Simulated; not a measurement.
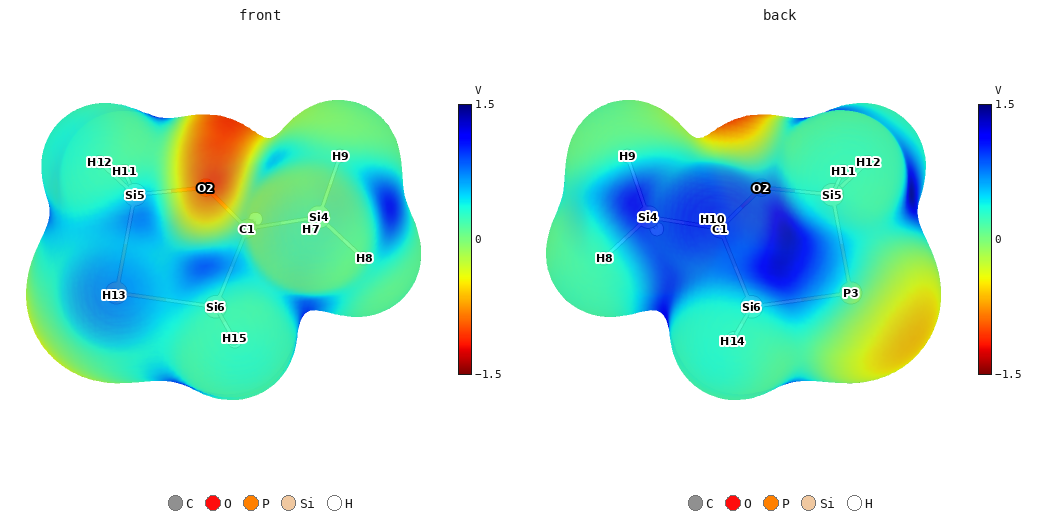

Figure. CH9OPSi3. The molecular electrostatic potential painted on the density surface at 0.002 e/bohr³, seen from the front and from behind; the colour scale runs from red (negative) to blue (positive).

Geometry: B3LYP/def2-SVP.

Method: isolated molecule in a Gaussian basis; Kohn-Sham density functional theory, functional PBE0.

```csv
atom,x (Å),y (Å),z (Å)
C,-0.1453,0.1255,-0.6955
O,-1.1531,0.6197,0.2055
P,0.9388,-0.2885,2.4391
Si,-0.1255,1.2784,-2.2123
Si,-1.2305,-0.0163,1.7641
Si,1.5410,-0.0503,0.2382
H,0.2301,2.6617,-1.7882
H,0.8985,0.7817,-3.1808
H,-1.4618,1.2871,-2.8722
H,-0.4159,-0.8903,-1.0531
H,-1.8983,-1.3517,1.7523
H,-1.9969,0.9333,2.6110
H,1.0953,1.1084,2.7041
H,2.2870,-1.2393,-0.2654
H,2.4021,1.1582,0.0854
```

Q: Which sites attract a positive test charge, and which a negative one?

A: A positive charge is drawn to the negative regions and a negative charge to the positive ones. The most negative region (about −1.0 V) lies over O2, the most positive (about +1.3 V) over Si5 and Si6. O2 is a likely acceptor of a hydrogen bond.

Q: How polar is the molecule by this calculation?

A: Its dipole moment is 0.41 D.

The run behind this (15 atoms in its input) needed 7.2 s of wall time on 4 threads of Arm Neoverse V1. Command: `dft run input.yaml --threads 4 --pin off --max-ram 7830MiB --events-out events.jsonl --progress --plain --runs-dir runs`. The host was shared, and the program was a development build.
